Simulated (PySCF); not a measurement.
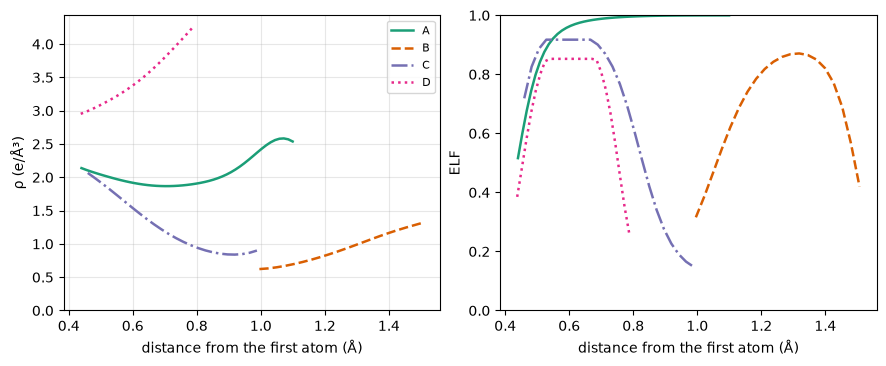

*C₂H₄CuNS (SMILES C[N+]#[C-]->[Cu][SH]). Electron density and ELF along straight lines between neighbouring atoms. The curves leave out the atomic cores.*

Geometry: PBE0-D3(BJ)/def2-SVP.

Theory: wB97X-D/def2-SVPD, SCF density, gas phase (PySCF 2.14.0).

The calculation's input:

```
{"job": {"kind": "uv", "xc": "wB97X-D", "basis": "def2-SVPD", "ip": false, "nstates": 15}, "charge": 0, "multiplicity": 1}
Cu     0.160345     0.051801    -2.135987
C      0.153116     0.044489    -0.298326
N      0.140124     0.044638     0.867943
C      0.126534     0.045874     2.273623
H      1.041936     0.520286     2.655213
H      0.073574    -0.986218     2.649643
H     -0.746463     0.605333     2.640050
S      0.205974     0.081958    -4.287812
H     -1.022400    -0.477592    -4.390017
```

Launched as:

```sh
OMP_NUM_THREADS=1 python probes_run.py task.json out
```

Which curve belongs to which contact (Cu–S, C–Cu, C–H and C–N)? The first atom named is at distance zero.

Answer. Curve A: C–H (1.10 Å): ρ is about 2 e/Å³ halfway; the ELF climbs to about 1 towards the hydrogen, as it does in any bond to H; a covalent bond by its length. Curve B: Cu–S (2.15 Å): the density is about 0.67 e/Å³ at the midpoint; the ELF peaks at about 0.85 in the valence shell of S, 0.8 Å from its nucleus, and is about 0.55 at the midpoint. Curve C: C–Cu (1.84 Å): ρ is about 0.84 e/Å³ halfway; the ELF peaks at about 0.90 in the valence shell of C, 0.5 Å from its nucleus, and is about 0.25 at the midpoint. Curve D: C–N (1.17 Å): ρ is about 3.3 e/Å³ halfway; the ELF peaks at about 0.85 between the atoms; a multiple bond.

Cost: the TDDFT wB97X-D/def2-SVPD run behind this (9 atoms in its input) needed 27 s on one thread of Arm Neoverse V1, with a peak memory of 0.73 GiB. The host was shared, so the time is rough.
